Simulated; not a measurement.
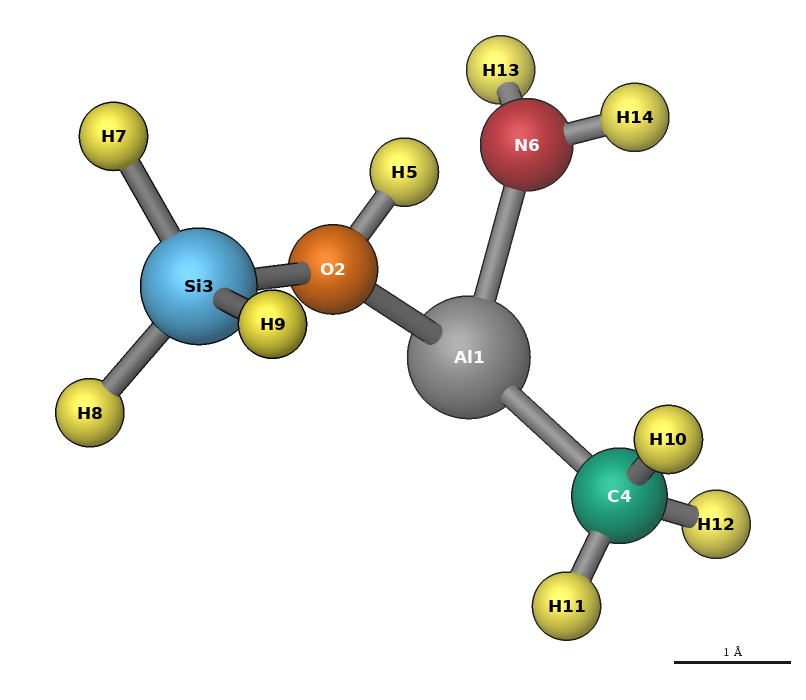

Source: calculation with the program.

Orthographic view with a scale bar. The species is neutral and a spin doublet. Geometry: start.

Reconstruct the coordinates (Å) as seen: x to the right, y up, z towards the viewer, origin at the mean of the atomic positions.

```xyz
14
CH9AlNOSi
Al   0.28  -0.40  -1.29
O   -0.89   0.36   0.14
Si  -2.05   0.21   1.34
C    1.58  -1.59  -0.41
H   -0.28   1.20  -0.18
N    0.78   1.43  -1.19
H   -2.79   1.51   1.46
H   -2.99  -0.88   0.95
H   -1.42  -0.11   2.65
H    2.00  -1.11   0.49
H    1.12  -2.54  -0.09
H    2.41  -1.84  -1.09
H    0.55   2.08  -1.94
H    1.71   1.67  -0.85
```

Timing: the PBE0-D4/def2-SVP run behind this (14 atoms in its input) took 3 min of wall time on 4 threads of AMD EPYC 7R13. The host was shared with other jobs. The program was a development build.
